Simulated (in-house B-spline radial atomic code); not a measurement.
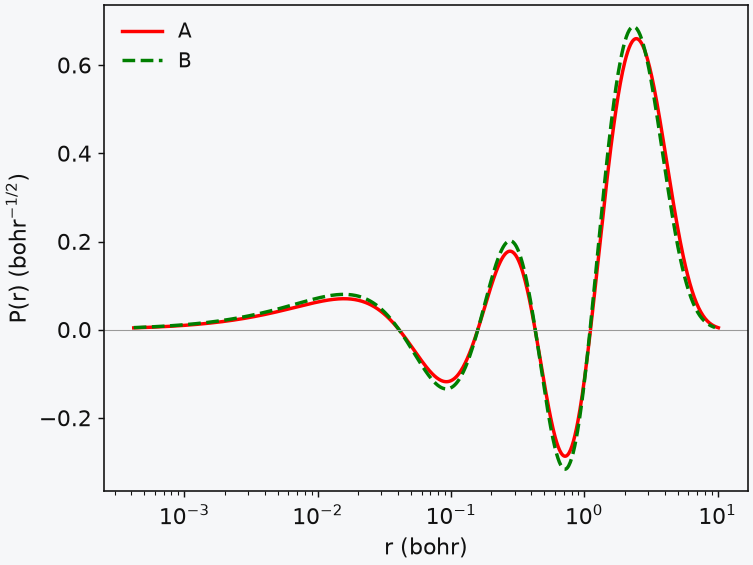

Cd⁺ (Z = 48, 47 electrons) in [Kr] 4d10 5s1 (high spin) was computed by two methods: BP86; Hartree-Fock. Both runs are non-relativistic, spin-polarised and spherical. Computed with an in-house B-spline radial code.

The plot shows P(r) = r R(r) of the 5s up orbital in both runs.

> Assign A and B.

A is Hartree-Fock (⟨r⟩ = 2.90 bohr, eigenvalue −15.0 eV); B is BP86 (⟨r⟩ = 2.73 bohr, eigenvalue −13.0 eV).

Cost: of two timed runs behind this, the shorter took 0.13 s of wall time and the longer 0.21 s, on one thread (processor not recorded).
